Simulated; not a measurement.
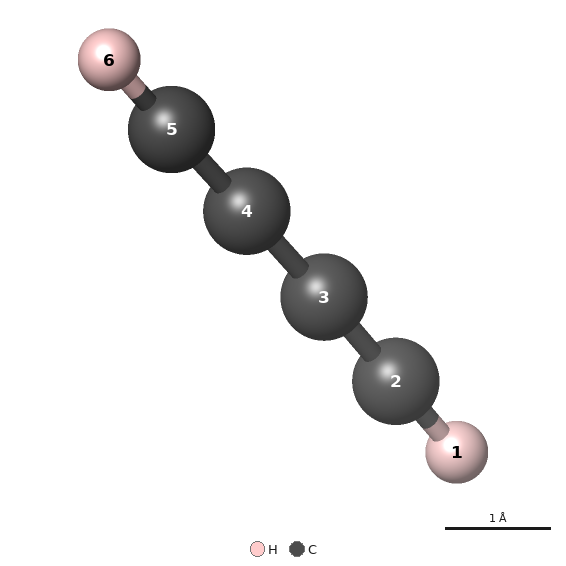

Figure made from data computed with an electronic-structure code.

Atoms carry their numbers in the input. Charge +1, doublet. Geometry: a fixed input geometry, not necessarily a minimum.

How are the neighbours of atom 3 arranged?

C3 has 2 neighbours (C2 at 1.25, C4 at 1.31 Å); the arrangement is linear.

Describe the coordination of atom 4.

C4 has 2 neighbours (C3 at 1.31, C5 at 1.27 Å); the arrangement is linear.

Describe the coordination of atom 2.

C2 has 2 neighbours (H1 at 1.07, C3 at 1.25 Å); the arrangement is linear.

What is the geometry at C5?

C5 has 2 neighbours (C4 at 1.27, H6 at 1.06 Å); the arrangement is linear.
